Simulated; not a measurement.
**CH6AlClGe (SMILES [CH3][GeH2][AlH][Cl]): density, localisation and related maps**

```xyz
10

C    -1.7759   -0.9002    0.7586
Al    1.2971   -2.2374   -0.7473
Cl    2.2483   -1.7617    1.0879
Ge   -1.1036   -1.7132   -0.8981
H    -1.6261   -1.5856    1.6055
H    -2.8488   -0.6748    0.6695
H    -1.2336    0.0326    0.9710
H    -1.3812   -0.7547   -2.0780
H    -1.9228   -2.9879   -1.2014
H     2.2275   -2.8888   -1.8527
```

Geometry: r2SCAN-D4/def2-SVP.

Level of theory: isolated molecule in a Gaussian basis; Kohn-Sham density functional theory, functional PBE0.

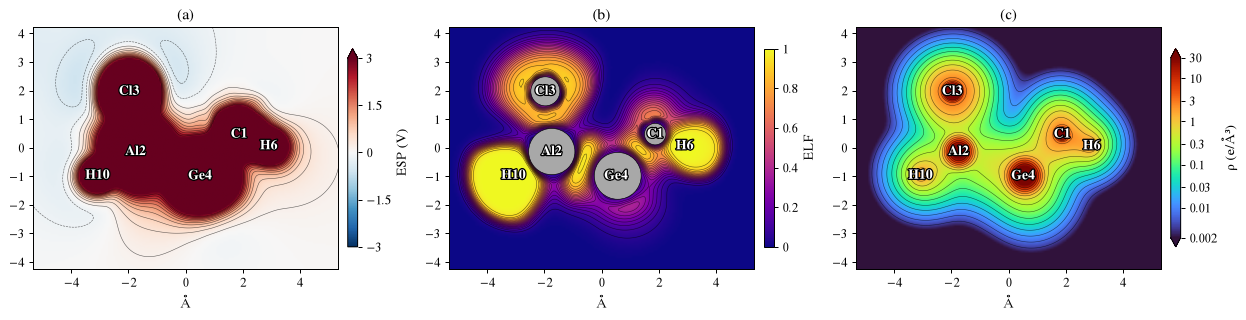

Figure 1. (a) electrostatic potential; (b) electron localisation function; (c) total electron density on the plane of atoms Cl3, Al2 and H10. Grey discs cover the atomic cores in the ELF map.

**Read the bonding off the picture.**

The plane passes through C, Al, Cl, Ge and H nuclei.
C–Ge (1.96 Å): ρ at the midpoint is about 0.85 e/Å³; the ELF peaks at about 0.90 in the valence shell of C, 0.7 Å from its nucleus, and is about 0.70 at the midpoint.
Al–Cl (2.12 Å): ρ at the midpoint is about 0.71 e/Å³; the ELF peaks at about 0.85 in the valence shell of Cl, 0.9 Å from its nucleus, and is about 0.80 at the midpoint.
Al–Ge (2.46 Å): ρ is about 0.51 e/Å³ halfway; the ELF peaks at about 0.95 between the atoms (a shared electron pair).
C–H (1.10 Å): the density is about 2 e/Å³ at the midpoint; the ELF climbs to about 1 towards the hydrogen, as it does in any bond to H (a covalent bond by its length).
Al–H (1.58 Å): the density is about 0.56 e/Å³ at the midpoint; the ELF climbs to about 1 towards the hydrogen.
The ELF also peaks beside Cl3, away from the bonds: lone-pair regions.
In this plane, outside the dense part of the molecule, the potential is most negative (−0.6 V) near Cl3.

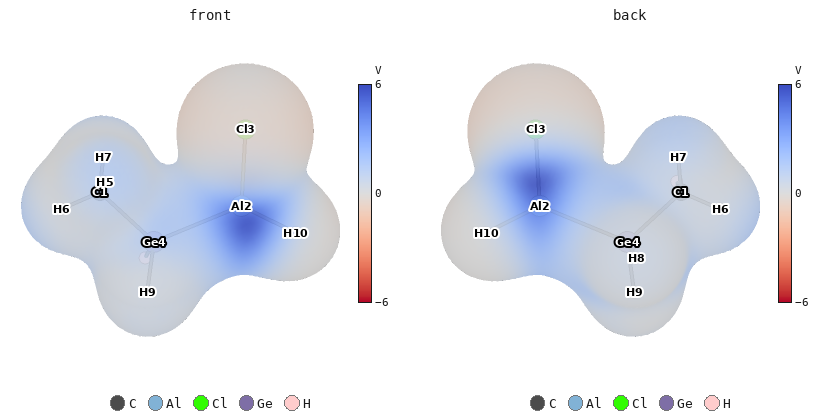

Figure 2. The electrostatic potential painted on the density surface at 0.004 e/bohr³, seen from the front and from behind; red is negative and blue positive.

**Which sites attract a positive test charge, and which a negative one?**

A positive charge is drawn to the negative regions and a negative charge to the positive ones. The most negative region (about −0.5 V, or −12 kcal/mol for a unit charge) lies over Cl3, the most positive (about +5.3 V, or +122 kcal/mol for a unit charge) over Al2.

**How polar is the molecule by this calculation?**

Its dipole moment is 1.24 D.

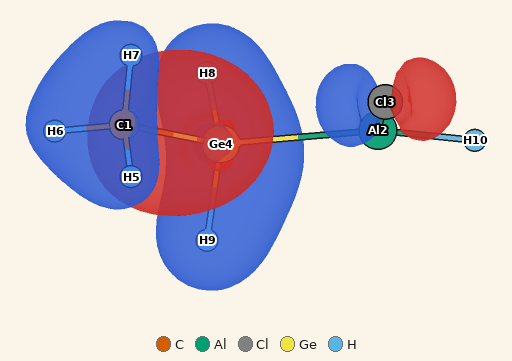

Figure 3. The HOMO−1 at ±0.1 Å⁻³ᐟ² (blue and red are the two phases), seen from one side.

**Where does this orbital lie, and at what energy?**

It lies mainly on C1 (about 35 %), Ge4 (about 30 %), H8 (about 5 %) and H9 (about 5 %). Its energy is −8.99 eV.

Time and hardware: the run behind this (10 atoms in its input) took 6.3 s of wall time on 2 threads of Intel Xeon 6975P-C (Granite Rapids). The command was `dft run input.yaml --threads 2 --pin off --max-ram 4350MiB --events-out events.jsonl --progress --plain --runs-dir runs`. The host was shared, and the program was a development build.
